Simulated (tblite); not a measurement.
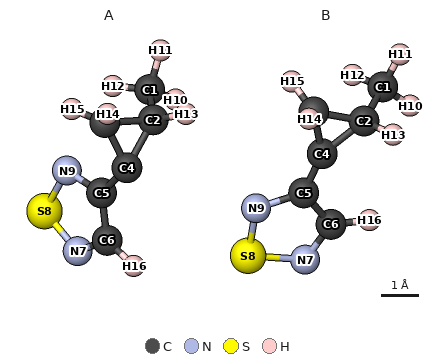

Two geometries of C6H7N2S (multiplicity 2), drawn at one scale. One is the start of a relaxation, the other its converged end. A ball-and-stick model, seen from a free direction.

Theory: GFN2-xTB geometry optimisation, gas phase in tblite. 

Q: Which one is relaxed?

A: Structure B is the relaxed one. Over 99 geometry steps the energy falls by 1.772 eV. An H atom moves most after the best rigid fit: 1.79 Å. By element the largest moves are H 1.79 Å, S 1.67 Å, N 1.51 Å, C 0.84 Å. Some distances before and after: N–S 1.489 → 1.650 Å, N–S 1.752 → 1.606 Å, C–C 1.484 → 1.358 Å, C–C 1.367 → 1.449 Å. Among the angles between lasting bonds that change: C–C–C 119.3° → 148.8°, C–C–C 122.1° → 148.2°, C–N–S 117.1° → 108.7°. The run took 0.76 s on 1 thread of Arm Neoverse V1, with other jobs on the host.
